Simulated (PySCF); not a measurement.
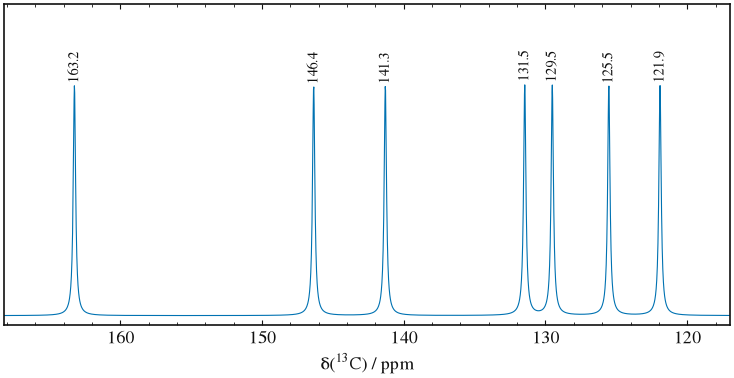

GIAO shifts, PBE0/pcSseg-1 (IEF-PCM tetrahydrofuran) with PySCF 2.14.0, at a PBE0-D3(BJ)/def2-SVP geometry (no frequency check), against TMS for ¹³C computed at the same level. fully decoupled, line heights follow the number of nuclei, widths are arbitrary (no quadrupolar broadening); values of one conformer, averaged over methyl-type rotors and exact or near symmetry; other conformers aren't averaged in.

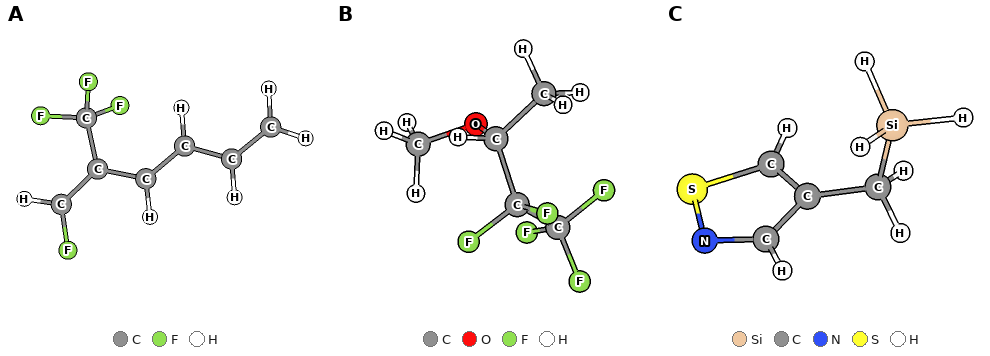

Which structure fits the spectrum? Choose among the lettered structures.

Structure A, C₇H₆F₄, SMILES C=C/C=C/C(=C\F)C(F)(F)F. Its ¹³C signals: 163.2 (1 C), 146.4 (1 C), 141.3 (1 C), 131.5 (1 C), 129.5 (1 C), 125.5 (1 C), 121.9 (1 C) ppm.

Time and hardware: 3 timed runs behind this (PBE0/pcSseg-1 NMR shielding; inputs of 14 to 18 atoms) took 53 s to 2 min of wall time each, on one thread (processor not recorded).
